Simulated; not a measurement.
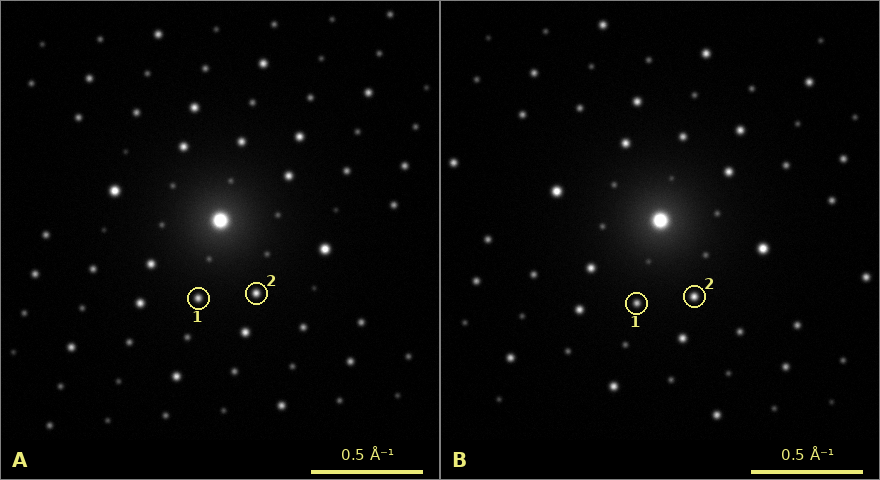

Kinematic electron diffraction patterns (300 kV, B = 0.5 Å², same scale) along [100] of the run's own cell, for the start and the end of one relaxation of LuGa3Cu with DFT, PAW plane waves, pbe. k mesh 7×7×7. The start is a generated model structure, and the relaxation ends in the nearest stationary point of its symmetry, not necessarily the ground state. Spot 1 is 0 0 -2 and spot 2 is 0 1 -1 in both.

Start structure:

```
CELL_PARAMETERS angstrom
0.00000 4.11305 0.00000
4.11305 0.00000 0.00000
2.05653 2.05653 -5.09732
ATOMIC_POSITIONS crystal
Lu 0.12760 0.12760 0.74480
Cu 0.51530 0.51530 0.96940
Ga 0.87958 0.37958 0.24084
Ga 0.37958 0.87958 0.24084
Ga 0.74220 0.74220 0.51560
```

Q: Which pattern belongs to the start structure, and which to the relaxed one?

A: B is the start: its cell gives d(1) = 2.549 Å, d(2) = 2.620 Å and an angle of 39.6°. A is the relaxed structure, with d(1) = 2.711 Å (+6.4 %), d(2) = 2.692 Å (+2.8 %) and 41.9°.

Q: What did the relaxation do to the structure and the energy?

A: The volume changed by +2.4 % to 17.66 Å³ an atom; with the mean shift removed, the atoms moved by up to 0.14 Å relative to the cell; the space group stayed I4mm (No. 107); the free energy fell by 43 meV an atom. Relaxed cell: a = 4.035 Å, b = 4.035 Å, c = 6.127 Å, α = 70.77°, β = 70.77°, γ = 90.00°.

Run time: the run behind this (5 atoms in its input) took 3.3 min (wall time) on 2 threads of Arm Neoverse V1. Launch command: `dft run input.yaml --threads 2 --pin off --max-ram 3584MiB --backend cpu --events-out ev --progress --plain --runs-dir out`. The host was shared, and the program was a development build.
